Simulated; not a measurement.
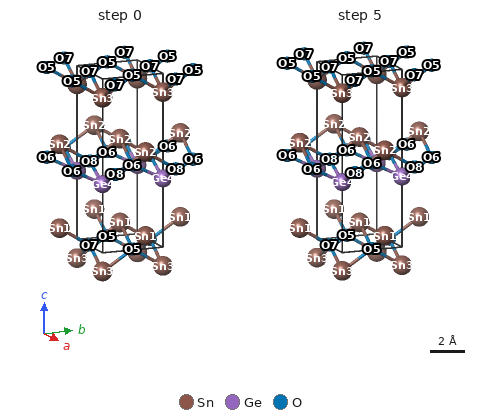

The structure of a crystal of Sn₃GeO₄ (a generated structure, set up in P4mm) before (left) and after (right) a relaxation, at one scale.

A ball-and-stick model of the cell of the calculation, seen slightly off an axis.

Method: DFT PBE, scalar-relativistic, plane waves, PAW. (plane-wave cutoff 420 eV; k-point mesh 8 × 8 × 4; occupations gaussian; smearing width 0.02 eV; no spin polarisation; cell relaxed at fixed volume; force threshold 0.01 eV/Å; at most 30 steps)

> Summarise the run.

After 4 accepted moves (5 points after the start) the energy has fallen by 5.9 meV per atom. The largest force component goes from 0.5 to 0.0067 eV/Å. The pressure goes from −3.48 to −1.07 GPa. At 1 point the geometry stayed and the basis and grid were re-selected for the new cell (energy shift of 0.2 meV per atom at most each time). The largest move relative to the cell is that of Sn3, 0.056 Å along +c. By element the largest moves are Sn 0.056 Å, Ge 0.019 Å, O 0.016 Å. The drawn cell changes at constant volume: a = b 3.875 → 3.831 Å (−1.1 %), c 10.531 → 10.771 Å (+2.3 %). Near-neighbour distances that change, for instance: Sn1–O5 2.278 → 2.251 Å, Sn2–O6 2.275 → 2.249 Å, Ge4–O6 2.175 → 2.151 Å. The space group stays P4mm (No. 99). Cost: 63 s on 4 threads of Arm Neoverse V1 (shared host), peak memory 0.65 GiB.

Limits of the set-up: layers or molecules are held without a dispersion correction, so their spacing is unreliable.
